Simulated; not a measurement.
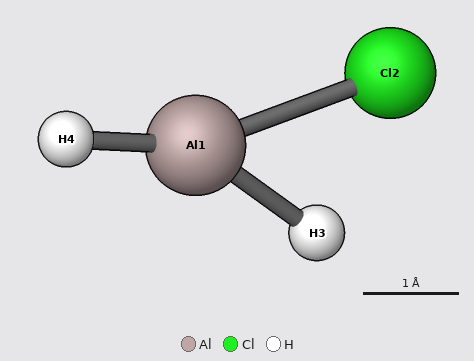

Figure 1. The input geometry (ball-and-stick view, seen at a tilt; atoms are numbered from 1 in the order of the input). Sticks mark near contacts. Bond lengths as drawn: Al–Cl 2.43 Å and Al–H 1.56 to 1.76 Å.

# AlH2Cl: geometry relaxation

The run: geometry relaxation of AlH2Cl. Method and program: RKS B3LYP-D4/def2-mTZVP.

The input holds or restrains some coordinates. It belongs to a series of runs on one base structure; here: pulled along the bonds that form and break, towards end B. Figures and captions count atoms from 1; the log counts them from 0 in places.

Input file
```yaml
crystal:
  periodic: [false, false, false]
  atoms:
    - { symbol: Al, position_ang: [0.0, 0.0, 0.0] }
    - { symbol: Cl, position_ang: [1.5382, 0.0, 1.8812] }
    - { symbol: H, position_ang: [1.7598, 0.0, 0.023] }
    - { symbol: H, position_ang: [-1.351, 0.0, -0.78] }
basis:
  gaussian: { orbitals: def2-mTZVP }
hamiltonian:
  xc: b3lyp
  dispersion: d4
relax:
  f_tol: 0.15
  max_steps: 25
  restrain:
    - { distance: [1, 2], at: 1.37, k: 30.0 }
    - { distance: [0, 1], at: 3.43, k: 30.0 }
    - { distance: [0, 2], at: 2.76, k: 30.0 }
```

Machine: 1 thread of Intel Xeon (Granite Rapids), 32 GiB of memory available, shared host.

Launched with:
```bash
dft run input.yaml --threads 1 --pin off --max-ram 2048MiB --backend cpu --events-out ev --progress --plain --runs-dir out
```

What the program printed
```
The last accepted step is kept in [file] (removed where the run ends without a failure and the disk answers)
Engine: dft, x86_64-unknown-linux-gnu
Functional definition: B3LYP
  parameter a0 = 0.2
  parameter ax = 0.72
  parameter ac = 0.81
  exchange = (1 - a0 - ax)*slater_x + ax*b88_x + a0*exact_x
  correlation = (1 - ac)*vwn_rpa_c + ac*lyp_c
480 factors; integrals over basis functions are off by at most 5.4e-4 eV
mean field evaluation 1: about -19149.8777 eV, gradient 2.2e1 eV
mean field evaluation 2: about -19142.4301 eV, gradient 5.4e1 eV
mean field evaluation 4: about -19151.6723 eV, gradient 1.8e0 eV
mean field evaluation 8: about -19151.6797 eV, gradient 1.4e-2 eV
mean field evaluation 16: about -19151.6797 eV, gradient 5.9e-6 eV
mean field -19151.67972305 eV, -703.8112483473 hartree, gradient 5.9e-6 eV, S^2 0.000000; 0 other end points of the search recorded, 0 dependent functions left out
the calculation of the forces begins
reference -19151.67993816 eV, -703.8112562525 hartree; 16, 16 occupied and 34, 34 virtual orbitals, 480 factors
relax step   1: F+E_penalty+E_count = -19151.76618777 eV  Δ(F+E_penalty+E_count) = +0.000e0 eV  max|allowed force component| = 3.798e0 eV/Å  E_restraint = 33.77157298 eV  max|allowed force component, restraints' pulls added| = 4.519e1 eV/Å  Δτ_max = 0.0000 Å  (26 SCF iters, accepted)
  distance Cl 1 - H 2 = 1.8714 Å
  distance Al 0 - Cl 1 = 2.4300 Å
  distance Al 0 - H 2 = 1.7600 Å
these checks for a lower state are left out or cut short: starts, cluster_reference, orbital_swaps, neighbouring_geometries, increment
480 factors; integrals over basis functions are off by at most 6.2e-4 eV
mean field -19150.37606793 eV, -703.7633399054 hartree, gradient 1.4e-5 eV, S^2 0.000000; 0 other end points of the search recorded, 0 dependent functions left out
the calculation of the forces begins
reference -19150.37628251 eV, -703.7633477909 hartree; 16, 16 occupied and 34, 34 virtual orbitals, 480 factors
relax step   2: F+E_penalty+E_count = -19150.48284187 eV  Δ(F+E_penalty+E_count) = +1.283e0 eV  max|allowed force component| = 6.647e0 eV/Å  E_restraint = 19.23841390 eV  max|allowed force component, restraints' pulls added| = 2.968e1 eV/Å  Δτ_max = 0.1918 Å  (34 SCF iters, accepted)
  distance Cl 1 - H 2 = 1.8312 Å
  distance Al 0 - Cl 1 = 2.6843 Å
  distance Al 0 - H 2 = 2.0433 Å
these checks for a lower state are left out or cut short: starts, cluster_reference, orbital_swaps, neighbouring_geometries, increment
480 factors; integrals over basis functions are off by at most 5.0e-4 eV
mean field evaluation 32: about -19149.4005 eV, gradient 8.1e-5 eV
mean field -19149.40046118 eV, -703.7274870187 hartree, gradient 8.1e-5 eV, S^2 0.000000; 0 other end points of the search recorded, 0 dependent functions left out
the calculation of the forces begins
reference -19149.40068162 eV, -703.7274951196 hartree; 16, 16 occupied and 34, 34 virtual orbitals, 480 factors
relax step   3: F+E_penalty+E_count = -19149.51989458 eV  Δ(F+E_penalty+E_count) = +9.629e-1 eV  max|allowed force component| = 8.636e0 eV/Å  E_restraint = 7.54909806 eV  max|allowed force component, restraints' pulls added| = 1.401e1 eV/Å  Δτ_max = 0.1947 Å  (30 SCF iters, accepted)
  distance Cl 1 - H 2 = 1.6978 Å
  distance Al 0 - Cl 1 = 2.9649 Å
  distance Al 0 - H 2 = 2.3363 Å
these checks for a lower state are left out or cut short: starts, cluster_reference, orbital_swaps, neighbouring_geometries, increment
480 factors; integrals over basis functions are off by at most 8.3e-4 eV
mean field -19150.10076708 eV, -703.7532227857 hartree, gradient 5.4e-5 eV, S^2 0.000000; 0 other end points of the search recorded, 0 dependent functions left out
the calculation of the forces begins
reference -19150.10099497 eV, -703.7532311606 hartree; 16, 16 occupied and 34, 34 virtual orbitals, 480 factors
relax step   4: F+E_penalty+E_count = -19150.21170621 eV  Δ(F+E_penalty+E_count) = -6.918e-1 eV  max|allowed force component| = 8.033e0 eV/Å  E_restraint = 1.52182557 eV  max|allowed force component, restraints' pulls added| = 8.187e0 eV/Å  Δτ_max = 0.1950 Å  (30 SCF iters, accepted)
  distance Cl 1 - H 2 = 1.5017 Å
  distance Al 0 - Cl 1 = 3.1988 Å
  distance Al 0 - H 2 = 2.5850 Å
these checks for a lower state are left out or cut short: starts, cluster_reference, orbital_swaps, neighbouring_geometries, increment
480 factors; integrals over basis functions are off by at most 8.6e-4 eV
mean field -19151.47262016 eV, -703.8036374566 hartree, gradient 1.9e-5 eV, S^2 0.000000; 0 other end points of the search recorded, 0 dependent functions left out
the calculation of the forces begins
reference -19151.47285340 eV, -703.8036460281 hartree; 16, 16 occupied and 34, 34 virtual orbitals, 480 factors
relax step   5: F+E_penalty+E_count = -19151.57929142 eV  Δ(F+E_penalty+E_count) = -1.368e0 eV  max|allowed force component| = 2.995e0 eV/Å  E_restraint = 0.27513341 eV  max|allowed force component, restraints' pulls added| = 3.365e0 eV/Å  Δτ_max = 0.1949 Å  (25 SCF iters, accepted)
  distance Cl 1 - H 2 = 1.3911 Å
  distance Al 0 - Cl 1 = 3.3116 Å
  distance Al 0 - H 2 = 2.6977 Å
these checks for a lower state are left out or cut short: starts, cluster_reference, orbital_swaps, neighbouring_geometries, increment
480 factors; integrals over basis functions are off by at most 8.2e-4 eV
mean field -19151.97558068 eV, -703.8221209148 hartree, gradient 1.5e-5 eV, S^2 0.000000; 0 other end points of the search recorded, 0 dependent functions left out
the calculation of the forces begins
reference -19151.97581751 eV, -703.8221296179 hartree; 16, 16 occupied and 34, 34 virtual orbitals, 480 factors
relax step   6: F+E_penalty+E_count = -19152.07775753 eV  Δ(F+E_penalty+E_count) = -4.985e-1 eV  max|allowed force component| = 6.390e-1 eV/Å  E_restraint = 0.04019825 eV  max|allowed force component, restraints' pulls added| = 1.369e0 eV/Å  Δτ_max = 0.1968 Å  (25 SCF iters, accepted)
  distance Cl 1 - H 2 = 1.3300 Å
  distance Al 0 - Cl 1 = 3.4570 Å
  distance Al 0 - H 2 = 2.7789 Å
these checks for a lower state are left out or cut short: starts, cluster_reference, orbital_swaps, neighbouring_geometries, increment
480 factors; integrals over basis functions are off by at most 8.3e-4 eV
mean field -19152.01924437 eV, -703.8237255258 hartree, gradient 1.3e-5 eV, S^2 0.000000; 0 other end points of the search recorded, 0 dependent functions left out
the calculation of the forces begins
reference -19152.01948585 eV, -703.8237344000 hartree; 16, 16 occupied and 34, 34 virtual orbitals, 480 factors
relax step   7: F+E_penalty+E_count = -19152.12104697 eV  Δ(F+E_penalty+E_count) = -4.329e-2 eV  max|allowed force component| = 9.572e-1 eV/Å  E_restraint = 0.07190350 eV  max|allowed force component, restraints' pulls added| = 1.680e0 eV/Å  Δτ_max = 0.1950 Å  (25 SCF iters, accepted)
  distance Cl 1 - H 2 = 1.3468 Å
  distance Al 0 - Cl 1 = 3.4844 Å
  distance Al 0 - H 2 = 2.7960 Å
these checks for a lower state are left out or cut short: starts, cluster_reference, orbital_swaps, neighbouring_geometries, increment
480 factors; integrals over basis functions are off by at most 8.1e-4 eV
mean field evaluation 64: about -19151.9757 eV, gradient 2.6e0 eV
mean field -19152.04882140 eV, -703.8248124613 hartree, gradient 9.4e-6 eV, S^2 0.000000; 0 other end points of the search recorded, 0 dependent functions left out
the calculation of the forces begins
reference -19152.04906235 eV, -703.8248213162 hartree; 16, 16 occupied and 34, 34 virtual orbitals, 480 factors
relax step   8: F+E_penalty+E_count = -19152.15206084 eV  Δ(F+E_penalty+E_count) = -3.101e-2 eV  max|allowed force component| = 7.879e-1 eV/Å  E_restraint = 0.01955696 eV  max|allowed force component, restraints' pulls added| = 5.588e-1 eV/Å  Δτ_max = 0.2000 Å  (25 SCF iters, accepted)
  distance Cl 1 - H 2 = 1.3420 Å
  distance Al 0 - Cl 1 = 3.4522 Å
  distance Al 0 - H 2 = 2.7652 Å
these checks for a lower state are left out or cut short: starts, cluster_reference, orbital_swaps, neighbouring_geometries, increment
480 factors; integrals over basis functions are off by at most 8.0e-4 eV
mean field -19152.05815576 eV, -703.8251554930 hartree, gradient 1.8e-5 eV, S^2 0.000000; 0 other end points of the search recorded, 0 dependent functions left out
the calculation of the forces begins
reference -19152.05839533 eV, -703.8251642970 hartree; 16, 16 occupied and 34, 34 virtual orbitals, 480 factors
relax step   9: F+E_penalty+E_count = -19152.16257215 eV  Δ(F+E_penalty+E_count) = -1.051e-2 eV  max|allowed force component| = 7.795e-1 eV/Å  E_restraint = 0.01225417 eV  max|allowed force component, restraints' pulls added| = 1.193e-1 eV/Å  Δτ_max = 0.1731 Å  (25 SCF iters, accepted)
  distance Cl 1 - H 2 = 1.3426 Å
  distance Al 0 - Cl 1 = 3.4380 Å
  distance Al 0 - H 2 = 2.7590 Å
```

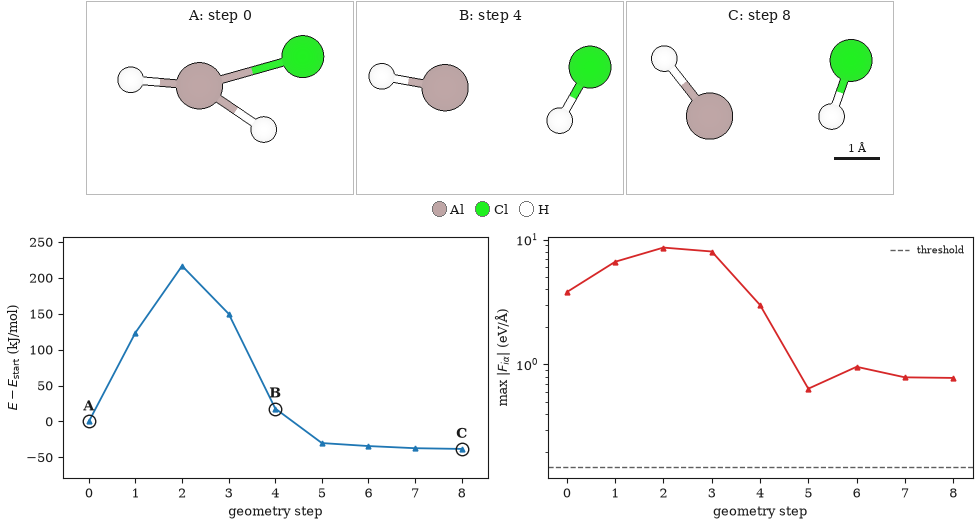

Figure 2. Frames of the restrained relaxation (ball-and-stick view, seen on its broad side) above the curves, on which the letters mark them (the first geometry is step 0 here and step 1 in the log).

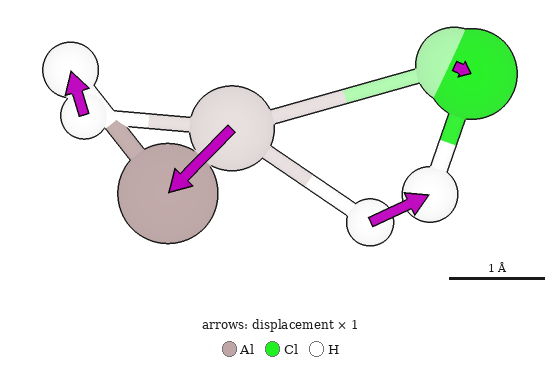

Figure 3. Start (faint) and end (solid) with the displacements as pink arrows, at true length (ball-and-stick view, seen on its broad side). The two geometries are laid on each other by the best rigid fit. After 8 geometry steps the energy has fallen by 38.2 kJ/mol. The largest force component goes from 3.8 to 0.78 eV/Å. The largest move after the best rigid fit is that of Al1, 0.96 Å. By element the largest moves are Al 0.96 Å, H 0.70 Å, Cl 0.21 Å. Distances before and after: Al1–Cl2 2.430 → 3.438 Å, Al1–H3 1.760 → 2.759 Å, Cl2–H3 1.871 → 1.343 Å, Al1–H4 1.560 → 1.655 Å. New bonds form: Cl2–H3 (1.87 → 1.34 Å). Bonds break: Al1–Cl2 (2.43 → 3.44 Å), Al1–H3 (1.76 → 2.76 Å). (Atoms are counted from 1 in the order of the input.)

```
480 factors; integrals over basis functions are off by at most 8.0e-4 eV
mean field -19152.05815576 eV, -703.8251554930 hartree, gradient 1.8e-5 eV, S^2 0.000000; 1 other end points of the search recorded, 0 dependent functions left out
the calculation of the forces begins
reference -19152.05839533 eV, -703.8251642970 hartree; 16, 16 occupied and 34, 34 virtual orbitals, 480 factors
Total energy: -19152.16281171 eV, -703.8290015283 hartree
Atom 0 at    -0.173509     0.000000    -0.940289 Å, force    -0.028289     0.000000    -0.077373 eV/Å
Atom 1 at     1.761157     0.000000     1.901709 Å, force     0.268874     0.000000    -0.714868 eV/Å
Atom 2 at     2.111700    -0.000000     0.605700 Å, force    -0.253943    -0.000000     0.779505 eV/Å
Atom 3 at    -1.752348    -0.000000    -0.442919 Å, force     0.013357    -0.000000     0.012736 eV/Å
Dipole moment:     0.045673     0.000000    -0.266864 e Å
```

Trajectory as extended XYZ (Å, eV, eV/Å), 9 frames, from step=1 to step=9
```
4
Properties=species:S:1:pos:R:3:forces:R:3 step=1 energy=-19151.76619
Al    0.0000    0.0000    0.0000    3.7980   0.0000   0.2492
Cl    1.5382    0.0000    1.8812   -1.5190   0.0000   1.9743
H     1.7598    0.0000    0.0230   -1.5532   0.0000  -2.6900
H    -1.3510    0.0000   -0.7800   -0.7258   0.0000   0.4665
4
Properties=species:S:1:pos:R:3:forces:R:3 step=2 energy=-19150.48284
Al   -0.1685    0.0000   -0.0916    6.6474   0.0000   1.3783
Cl    1.6215    0.0000    1.9087   -0.6048   0.0000   0.8491
H     1.8663    0.0000    0.0939   -1.9151   0.0000  -0.8947
H    -1.3724    0.0000   -0.7867   -4.1274   0.0000  -1.3328
4
Properties=species:S:1:pos:R:3:forces:R:3 step=3 energy=-19149.51990
Al   -0.3267    0.0000   -0.2051    8.6360   0.0000   2.9079
Cl    1.7471    0.0000    1.9137    0.8812   0.0000  -1.0829
H     1.9687    0.0000    0.2305   -1.3806   0.0000   1.8874
H    -1.4421    0.0000   -0.8149   -8.1366   0.0000  -3.7123
4
Properties=species:S:1:pos:R:3:forces:R:3 step=4 energy=-19150.21171
Al   -0.4296    0.0000   -0.3033    7.7754   0.0000   2.9140
Cl    1.8920    0.0000    1.8972    1.0077   0.0000  -2.1054
H     2.0566    0.0000    0.4045   -0.7503   0.0000   2.8211
H    -1.5720    0.0000   -0.8743   -8.0328   0.0000  -3.6298
4
Properties=species:S:1:pos:R:3:forces:R:3 step=5 energy=-19151.57929
Al   -0.4283    0.0000   -0.3475    2.6897   0.0000   0.5963
Cl    1.9998    0.0000    1.9043    0.7026   0.0000  -1.3236
H     2.1264    0.0000    0.5191   -0.3971   0.0000   1.8630
H    -1.7509    0.0000   -0.9517   -2.9953   0.0000  -1.1357
4
Properties=species:S:1:pos:R:3:forces:R:3 step=6 energy=-19152.07776
Al   -0.3550    0.0000   -0.5302    0.2891   0.0000  -0.3264
Cl    2.0595    0.0000    1.9438    0.3460   0.0000  -0.3328
H     2.1752    0.0000    0.6189   -0.2060   0.0000   0.6390
H    -1.9326    0.0000   -0.9083   -0.4290   0.0000   0.0202
4
Properties=species:S:1:pos:R:3:forces:R:3 step=7 energy=-19152.12105
Al   -0.2680    0.0000   -0.7047   -0.3213   0.0000  -0.2806
Cl    1.9799    0.0000    1.9576    0.3213   0.0000  -0.7656
H     2.1902    0.0000    0.6274   -0.2702   0.0000   0.9572
H    -1.9551    0.0000   -0.7561    0.2702   0.0000   0.0891
4
Properties=species:S:1:pos:R:3:forces:R:3 step=8 energy=-19152.15206
Al   -0.2138    0.0000   -0.8300    0.0262   0.0000  -0.1940
Cl    1.8633    0.0000    1.9274    0.2769   0.0000  -0.6580
H     2.1438    0.0000    0.6150   -0.2525   0.0000   0.7879
H    -1.8463    0.0000   -0.5882   -0.0506   0.0000   0.0640
4
Properties=species:S:1:pos:R:3:forces:R:3 step=9 energy=-19152.16257
Al   -0.1735    0.0000   -0.9403   -0.0283   0.0000  -0.0774
Cl    1.7612    0.0000    1.9017    0.2689   0.0000  -0.7149
H     2.1117    0.0000    0.6057   -0.2539   0.0000   0.7795
H    -1.7523    0.0000   -0.4429    0.0134   0.0000   0.0127
```

Results in brief

- outcome: converged under the restraints of the input
- total energy: −19152.1628 eV
- mean-field energy: −19152.0584 eV
- largest force (length of the vector) at the end, held atoms and coordinates included: 0.820 eV/Å
- wall time: 5 s
- peak memory: 0.12 GiB
